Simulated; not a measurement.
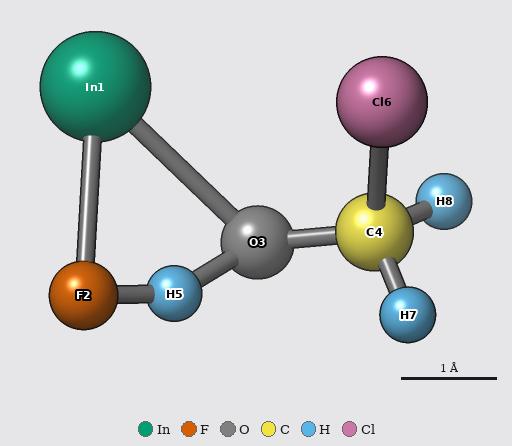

Figure 1. The input geometry (ball-and-stick view, seen on its broad side; atoms are numbered from 1 in the order of the input). Sticks mark near contacts. Bond lengths as drawn: C–Cl 1.88 Å, C–H 1.09 Å, C–O 1.33 Å, F–H 1.08 Å, F–In 2.34 Å, H–O 1.23 Å and In–O 2.40 Å.

# Molecular dynamics of CH3ClFInO (part 1 of 3)

System: CH3ClFInO.
Method: UHF/def2-SVP.

It belongs to a series of runs on one base structure; here: dynamics from the highest image of the converged band. Figures and captions count atoms from 1; the log counts them from 0 in places.

Input:
```yaml
crystal:
  periodic: [false, false, false]
  atoms:
    - { symbol: In, position_ang: [-1.691179, -0.3219, -1.66492] }
    - { symbol: F, position_ang: [0.407594, -1.343966, -1.752502] }
    - { symbol: O, position_ang: [0.224397, 0.503087, -0.479019] }
    - { symbol: C, position_ang: [0.289986, 0.53697, 0.845813] }
    - { symbol: H, position_ang: [0.572378, -0.512121, -1.084096] }
    - { symbol: Cl, position_ang: [-1.114314, -0.458598, 1.6037] }
    - { symbol: H, position_ang: [1.176468, 0.068683, 1.267873] }
    - { symbol: H, position_ang: [0.134767, 1.527646, 1.26315] }
magnetization:
  spin_polarized: true
basis:
  gaussian: { orbitals: def2-SVP }
hamiltonian:
  xc: hf
md:
  timestep: 0.5
  n_steps: 200
  ensemble: nve
  temperature: 300.0
  initial_velocities: maxwell_boltzmann
  seed: 4607
```

Run on 2 threads of Intel Xeon (Sapphire Rapids), 16 GiB of memory available, shared host.

Launched with:
```bash
dft run input.yaml --threads 2 --pin off --max-ram 3072MiB --backend cpu --events-out ev --progress --plain --runs-dir out
```

Output:
```
Engine: dft, x86_64-unknown-linux-gnu
Functional definition: HF
  exchange = exact_x
  correlation = 0
1158 factors; integrals over basis functions are off by at most 3.9e-4 eV
mean field evaluation 1: about -23462.9763 eV, gradient 2.6e1 eV
mean field evaluation 2: about -23463.0923 eV, gradient 2.6e1 eV
mean field evaluation 4: about -23465.8275 eV, gradient 1.8e0 eV
mean field evaluation 8: about -23465.8622 eV, gradient 2.2e-1 eV
mean field evaluation 16: about -23465.5742 eV, gradient 1.7e0 eV
mean field evaluation 32: about -23465.7215 eV, gradient 5.4e-1 eV
mean field -23465.86254112 eV, -862.3545426531 hartree, gradient 4.6e-5 eV, S^2 0.000000; 0 other end points of the search recorded, 0 dependent functions left out
the calculation of the forces begins
reference -23465.86254112 eV, -862.3545426531 hartree; 32, 32 occupied and 69, 69 virtual orbitals, 1158 factors
md step     0: t =     0.00 fs  T =   300.0 K  F+E_penalty+E_count = -23465.86254112 eV  E_kin = 0.232668 eV  conserved = -23465.62987312 eV  (90 SCF iters)
these checks for a lower state are left out or cut short: starts, cluster_reference, orbital_swaps, neighbouring_geometries, increment
1158 factors; integrals over basis functions are off by at most 3.9e-4 eV
mean field -23465.85768173 eV, -862.3543640739 hartree, gradient 6.9e-5 eV, S^2 0.000000; 0 other end points of the search recorded, 0 dependent functions left out
the calculation of the forces begins
reference -23465.85768173 eV, -862.3543640739 hartree; 32, 32 occupied and 69, 69 virtual orbitals, 1158 factors
md step     1: t =     0.50 fs  T =   293.8 K  F+E_penalty+E_count = -23465.85768173 eV  E_kin = 0.227882 eV  conserved = -23465.62979926 eV  (61 SCF iters)
[... from here on the SCF iterations and repeated set-up lines of each step are left out, up to the last step ...]
md step     2: t =     1.00 fs  T =   276.8 K  F+E_penalty+E_count = -23465.84426745 eV  E_kin = 0.214697 eV  conserved = -23465.62957031 eV  (60 SCF iters)
md step     3: t =     1.50 fs  T =   253.5 K  F+E_penalty+E_count = -23465.82586672 eV  E_kin = 0.196598 eV  conserved = -23465.62926869 eV  (62 SCF iters)
md step     4: t =     2.00 fs  T =   229.6 K  F+E_penalty+E_count = -23465.80712434 eV  E_kin = 0.178098 eV  conserved = -23465.62902611 eV  (55 SCF iters)
md step     5: t =     2.50 fs  T =   209.9 K  F+E_penalty+E_count = -23465.79176891 eV  E_kin = 0.162820 eV  conserved = -23465.62894930 eV  (54 SCF iters)
md step     6: t =     3.00 fs  T =   195.9 K  F+E_penalty+E_count = -23465.78101643 eV  E_kin = 0.151967 eV  conserved = -23465.62904966 eV  (40 SCF iters)
md step     7: t =     3.50 fs  T =   185.9 K  F+E_penalty+E_count = -23465.77339166 eV  E_kin = 0.144154 eV  conserved = -23465.62923811 eV  (42 SCF iters)
md step     8: t =     4.00 fs  T =   176.2 K  F+E_penalty+E_count = -23465.76603748 eV  E_kin = 0.136646 eV  conserved = -23465.62939100 eV  (53 SCF iters)
md step     9: t =     4.50 fs  T =   163.9 K  F+E_penalty+E_count = -23465.75657194 eV  E_kin = 0.127146 eV  conserved = -23465.62942580 eV  (51 SCF iters)
md step    10: t =     5.00 fs  T =   148.3 K  F+E_penalty+E_count = -23465.74437471 eV  E_kin = 0.115042 eV  conserved = -23465.62933263 eV  (41 SCF iters)
md step    11: t =     5.50 fs  T =   131.1 K  F+E_penalty+E_count = -23465.73079594 eV  E_kin = 0.101638 eV  conserved = -23465.62915771 eV  (54 SCF iters)
md step    12: t =     6.00 fs  T =   115.4 K  F+E_penalty+E_count = -23465.71848935 eV  E_kin = 0.089521 eV  conserved = -23465.62896845 eV  (54 SCF iters)
md step    13: t =     6.50 fs  T =   105.2 K  F+E_penalty+E_count = -23465.71037984 eV  E_kin = 0.081555 eV  conserved = -23465.62882532 eV  (44 SCF iters)
md step    14: t =     7.00 fs  T =   103.1 K  F+E_penalty+E_count = -23465.70870372 eV  E_kin = 0.079935 eV  conserved = -23465.62876855 eV  (51 SCF iters)
md step    15: t =     7.50 fs  T =   110.3 K  F+E_penalty+E_count = -23465.71435191 eV  E_kin = 0.085537 eV  conserved = -23465.62881513 eV  (52 SCF iters)
md step    16: t =     8.00 fs  T =   125.9 K  F+E_penalty+E_count = -23465.72658605 eV  E_kin = 0.097627 eV  conserved = -23465.62895951 eV  (43 SCF iters)
md step    17: t =     8.50 fs  T =   146.9 K  F+E_penalty+E_count = -23465.74312851 eV  E_kin = 0.113954 eV  conserved = -23465.62917419 eV  (46 SCF iters)
md step    18: t =     9.00 fs  T =   169.2 K  F+E_penalty+E_count = -23465.76061566 eV  E_kin = 0.131206 eV  conserved = -23465.62941014 eV  (43 SCF iters)
md step    19: t =     9.50 fs  T =   188.0 K  F+E_penalty+E_count = -23465.77539197 eV  E_kin = 0.145790 eV  conserved = -23465.62960220 eV  (61 SCF iters)
md step    20: t =    10.00 fs  T =   199.7 K  F+E_penalty+E_count = -23465.78454697 eV  E_kin = 0.154864 eV  conserved = -23465.62968307 eV  (61 SCF iters)
md step    21: t =    10.50 fs  T =   202.9 K  F+E_penalty+E_count = -23465.78694418 eV  E_kin = 0.157332 eV  conserved = -23465.62961240 eV  (66 SCF iters)
md step    22: t =    11.00 fs  T =   199.1 K  F+E_penalty+E_count = -23465.78379544 eV  E_kin = 0.154386 eV  conserved = -23465.62940962 eV  (63 SCF iters)
md step    23: t =    11.50 fs  T =   192.3 K  F+E_penalty+E_count = -23465.77830539 eV  E_kin = 0.149140 eV  conserved = -23465.62916513 eV  (52 SCF iters)
md step    24: t =    12.00 fs  T =   187.3 K  F+E_penalty+E_count = -23465.77426127 eV  E_kin = 0.145257 eV  conserved = -23465.62900382 eV  (62 SCF iters)
md step    25: t =    12.50 fs  T =   187.1 K  F+E_penalty+E_count = -23465.77414201 eV  E_kin = 0.145131 eV  conserved = -23465.62901131 eV  (64 SCF iters)
md step    26: t =    13.00 fs  T =   191.7 K  F+E_penalty+E_count = -23465.77784177 eV  E_kin = 0.148666 eV  conserved = -23465.62917546 eV  (51 SCF iters)
md step    27: t =    13.50 fs  T =   197.9 K  F+E_penalty+E_count = -23465.78284324 eV  E_kin = 0.153445 eV  conserved = -23465.62939839 eV  (68 SCF iters)
md step    28: t =    14.00 fs  T =   201.3 K  F+E_penalty+E_count = -23465.78568516 eV  E_kin = 0.156122 eV  conserved = -23465.62956305 eV  (65 SCF iters)
md step    29: t =    14.50 fs  T =   198.8 K  F+E_penalty+E_count = -23465.78374264 eV  E_kin = 0.154143 eV  conserved = -23465.62959995 eV  (64 SCF iters)
md step    30: t =    15.00 fs  T =   189.3 K  F+E_penalty+E_count = -23465.77632937 eV  E_kin = 0.146821 eV  conserved = -23465.62950803 eV  (50 SCF iters)
md step    31: t =    15.50 fs  T =   174.6 K  F+E_penalty+E_count = -23465.76477278 eV  E_kin = 0.135438 eV  conserved = -23465.62933455 eV  (65 SCF iters)
md step    32: t =    16.00 fs  T =   158.1 K  F+E_penalty+E_count = -23465.75172615 eV  E_kin = 0.122585 eV  conserved = -23465.62914132 eV  (88 SCF iters)
md step    33: t =    16.50 fs  T =   143.4 K  F+E_penalty+E_count = -23465.74020443 eV  E_kin = 0.111222 eV  conserved = -23465.62898292 eV  (53 SCF iters)
md step    34: t =    17.00 fs  T =   133.9 K  F+E_penalty+E_count = -23465.73271229 eV  E_kin = 0.103817 eV  conserved = -23465.62889547 eV  (62 SCF iters)
md step    35: t =    17.50 fs  T =   131.2 K  F+E_penalty+E_count = -23465.73064617 eV  E_kin = 0.101750 eV  conserved = -23465.62889638 eV  (60 SCF iters)
md step    36: t =    18.00 fs  T =   135.4 K  F+E_penalty+E_count = -23465.73400356 eV  E_kin = 0.105018 eV  conserved = -23465.62898521 eV  (57 SCF iters)
md step    37: t =    18.50 fs  T =   144.7 K  F+E_penalty+E_count = -23465.74138910 eV  E_kin = 0.112245 eV  conserved = -23465.62914443 eV  (56 SCF iters)
md step    38: t =    19.00 fs  T =   156.0 K  F+E_penalty+E_count = -23465.75031079 eV  E_kin = 0.120973 eV  conserved = -23465.62933809 eV  (45 SCF iters)
md step    39: t =    19.50 fs  T =   165.4 K  F+E_penalty+E_count = -23465.75777498 eV  E_kin = 0.128262 eV  conserved = -23465.62951264 eV  (55 SCF iters)
md step    40: t =    20.00 fs  T =   169.6 K  F+E_penalty+E_count = -23465.76114939 eV  E_kin = 0.131544 eV  conserved = -23465.62960529 eV  (56 SCF iters)
md step    41: t =    20.50 fs  T =   167.1 K  F+E_penalty+E_count = -23465.75913628 eV  E_kin = 0.129570 eV  conserved = -23465.62956653 eV  (56 SCF iters)
md step    42: t =    21.00 fs  T =   158.7 K  F+E_penalty+E_count = -23465.75249833 eV  E_kin = 0.123106 eV  conserved = -23465.62939278 eV  (55 SCF iters)
md step    43: t =    21.50 fs  T =   148.2 K  F+E_penalty+E_count = -23465.74405194 eV  E_kin = 0.114903 eV  conserved = -23465.62914896 eV  (44 SCF iters)
md step    44: t =    22.00 fs  T =   140.1 K  F+E_penalty+E_count = -23465.73762468 eV  E_kin = 0.108672 eV  conserved = -23465.62895230 eV  (57 SCF iters)
md step    45: t =    22.50 fs  T =   138.4 K  F+E_penalty+E_count = -23465.73626279 eV  E_kin = 0.107354 eV  conserved = -23465.62890916 eV  (42 SCF iters)
md step    46: t =    23.00 fs  T =   143.9 K  F+E_penalty+E_count = -23465.74064117 eV  E_kin = 0.111598 eV  conserved = -23465.62904297 eV  (55 SCF iters)
md step    47: t =    23.50 fs  T =   154.0 K  F+E_penalty+E_count = -23465.74871187 eV  E_kin = 0.119434 eV  conserved = -23465.62927810 eV  (57 SCF iters)
md step    48: t =    24.00 fs  T =   164.2 K  F+E_penalty+E_count = -23465.75683960 eV  E_kin = 0.127348 eV  conserved = -23465.62949128 eV  (64 SCF iters)
md step    49: t =    24.50 fs  T =   170.3 K  F+E_penalty+E_count = -23465.76166631 eV  E_kin = 0.132078 eV  conserved = -23465.62958797 eV  (63 SCF iters)
md step    50: t =    25.00 fs  T =   170.2 K  F+E_penalty+E_count = -23465.76158036 eV  E_kin = 0.132036 eV  conserved = -23465.62954396 eV  (62 SCF iters)
md step    51: t =    25.50 fs  T =   164.7 K  F+E_penalty+E_count = -23465.75714044 eV  E_kin = 0.127742 eV  conserved = -23465.62939798 eV  (52 SCF iters)
md step    52: t =    26.00 fs  T =   156.4 K  F+E_penalty+E_count = -23465.75052856 eV  E_kin = 0.121311 eV  conserved = -23465.62921720 eV  (66 SCF iters)
md step    53: t =    26.50 fs  T =   148.9 K  F+E_penalty+E_count = -23465.74452840 eV  E_kin = 0.115464 eV  conserved = -23465.62906482 eV  (50 SCF iters)
md step    54: t =    27.00 fs  T =   145.1 K  F+E_penalty+E_count = -23465.74152873 eV  E_kin = 0.112546 eV  conserved = -23465.62898241 eV  (65 SCF iters)
md step    55: t =    27.50 fs  T =   146.8 K  F+E_penalty+E_count = -23465.74284586 eV  E_kin = 0.113860 eV  conserved = -23465.62898618 eV  (63 SCF iters)
md step    56: t =    28.00 fs  T =   153.9 K  F+E_penalty+E_count = -23465.74844476 eV  E_kin = 0.119375 eV  conserved = -23465.62907015 eV  (49 SCF iters)
md step    57: t =    28.50 fs  T =   164.8 K  F+E_penalty+E_count = -23465.75701741 eV  E_kin = 0.127805 eV  conserved = -23465.62921233 eV  (48 SCF iters)
md step    58: t =    29.00 fs  T =   176.6 K  F+E_penalty+E_count = -23465.76633832 eV  E_kin = 0.136961 eV  conserved = -23465.62937759 eV  (50 SCF iters)
md step    59: t =    29.50 fs  T =   186.1 K  F+E_penalty+E_count = -23465.77383801 eV  E_kin = 0.144317 eV  conserved = -23465.62952056 eV  (51 SCF iters)
md step    60: t =    30.00 fs  T =   190.5 K  F+E_penalty+E_count = -23465.77733700 eV  E_kin = 0.147746 eV  conserved = -23465.62959128 eV  (64 SCF iters)
md step    61: t =    30.50 fs  T =   188.6 K  F+E_penalty+E_count = -23465.77582923 eV  E_kin = 0.146279 eV  conserved = -23465.62955008 eV  (49 SCF iters)
md step    62: t =    31.00 fs  T =   181.4 K  F+E_penalty+E_count = -23465.77007499 eV  E_kin = 0.140685 eV  conserved = -23465.62939013 eV  (51 SCF iters)
md step    63: t =    31.50 fs  T =   172.1 K  F+E_penalty+E_count = -23465.76265251 eV  E_kin = 0.133493 eV  conserved = -23465.62915924 eV  (43 SCF iters)
md step    64: t =    32.00 fs  T =   165.3 K  F+E_penalty+E_count = -23465.75717705 eV  E_kin = 0.128222 eV  conserved = -23465.62895513 eV  (57 SCF iters)
md step    65: t =    32.50 fs  T =   164.9 K  F+E_penalty+E_count = -23465.75679032 eV  E_kin = 0.127909 eV  conserved = -23465.62888178 eV  (88 SCF iters)
md step    66: t =    33.00 fs  T =   172.3 K  F+E_penalty+E_count = -23465.76259017 eV  E_kin = 0.133604 eV  conserved = -23465.62898594 eV  (42 SCF iters)
md step    67: t =    33.50 fs  T =   185.3 K  F+E_penalty+E_count = -23465.77293770 eV  E_kin = 0.143715 eV  conserved = -23465.62922264 eV  (50 SCF iters)
md step    68: t =    34.00 fs  T =   199.4 K  F+E_penalty+E_count = -23465.78414108 eV  E_kin = 0.154660 eV  conserved = -23465.62948062 eV  (51 SCF iters)
md step    69: t =    34.50 fs  T =   209.5 K  F+E_penalty+E_count = -23465.79213162 eV  E_kin = 0.162481 eV  conserved = -23465.62965023 eV  (65 SCF iters)
md step    70: t =    35.00 fs  T =   212.1 K  F+E_penalty+E_count = -23465.79415235 eV  E_kin = 0.164476 eV  conserved = -23465.62967676 eV  (65 SCF iters)
md step    71: t =    35.50 fs  T =   206.4 K  F+E_penalty+E_count = -23465.78964234 eV  E_kin = 0.160071 eV  conserved = -23465.62957143 eV  (49 SCF iters)
md step    72: t =    36.00 fs  T =   194.3 K  F+E_penalty+E_count = -23465.78011329 eV  E_kin = 0.150724 eV  conserved = -23465.62938879 eV  (52 SCF iters)
md step    73: t =    36.50 fs  T =   179.4 K  F+E_penalty+E_count = -23465.76833598 eV  E_kin = 0.139141 eV  conserved = -23465.62919454 eV  (64 SCF iters)
md step    74: t =    37.00 fs  T =   165.4 K  F+E_penalty+E_count = -23465.75731786 eV  E_kin = 0.128275 eV  conserved = -23465.62904245 eV  (43 SCF iters)
md step    75: t =    37.50 fs  T =   155.3 K  F+E_penalty+E_count = -23465.74943859 eV  E_kin = 0.120473 eV  conserved = -23465.62896510 eV  (43 SCF iters)
md step    76: t =    38.00 fs  T =   150.8 K  F+E_penalty+E_count = -23465.74591182 eV  E_kin = 0.116938 eV  conserved = -23465.62897335 eV  (43 SCF iters)
md step    77: t =    38.50 fs  T =   151.5 K  F+E_penalty+E_count = -23465.74659554 eV  E_kin = 0.117536 eV  conserved = -23465.62905996 eV  (44 SCF iters)
md step    78: t =    39.00 fs  T =   155.9 K  F+E_penalty+E_count = -23465.75010818 eV  E_kin = 0.120906 eV  conserved = -23465.62920182 eV  (45 SCF iters)
md step    79: t =    39.50 fs  T =   161.0 K  F+E_penalty+E_count = -23465.75421304 eV  E_kin = 0.124852 eV  conserved = -23465.62936078 eV  (44 SCF iters)
md step    80: t =    40.00 fs  T =   163.7 K  F+E_penalty+E_count = -23465.75644912 eV  E_kin = 0.126964 eV  conserved = -23465.62948531 eV  (44 SCF iters)
md step    81: t =    40.50 fs  T =   161.7 K  F+E_penalty+E_count = -23465.75495505 eV  E_kin = 0.125434 eV  conserved = -23465.62952098 eV  (43 SCF iters)
md step    82: t =    41.00 fs  T =   154.6 K  F+E_penalty+E_count = -23465.74930549 eV  E_kin = 0.119872 eV  conserved = -23465.62943320 eV  (52 SCF iters)
md step    83: t =    41.50 fs  T =   144.1 K  F+E_penalty+E_count = -23465.74100284 eV  E_kin = 0.111766 eV  conserved = -23465.62923642 eV  (63 SCF iters)
md step    84: t =    42.00 fs  T =   134.3 K  F+E_penalty+E_count = -23465.73320084 eV  E_kin = 0.104194 eV  conserved = -23465.62900654 eV  (48 SCF iters)
md step    85: t =    42.50 fs  T =   129.8 K  F+E_penalty+E_count = -23465.72950503 eV  E_kin = 0.100651 eV  conserved = -23465.62885411 eV  (57 SCF iters)
md step    86: t =    43.00 fs  T =   133.4 K  F+E_penalty+E_count = -23465.73229350 eV  E_kin = 0.103435 eV  conserved = -23465.62885884 eV  (58 SCF iters)
md step    87: t =    43.50 fs  T =   145.1 K  F+E_penalty+E_count = -23465.74152213 eV  E_kin = 0.112508 eV  conserved = -23465.62901444 eV  (57 SCF iters)
md step    88: t =    44.00 fs  T =   161.9 K  F+E_penalty+E_count = -23465.75481451 eV  E_kin = 0.125581 eV  conserved = -23465.62923331 eV  (52 SCF iters)
md step    89: t =    44.50 fs  T =   179.7 K  F+E_penalty+E_count = -23465.76877206 eV  E_kin = 0.139365 eV  conserved = -23465.62940700 eV  (68 SCF iters)
```

The run behind this (8 atoms in its input) took 8 min of wall time on 2 threads of Intel Xeon Platinum 8488C (Sapphire Rapids). The machine was shared, so the time is rough. The program was a development build.
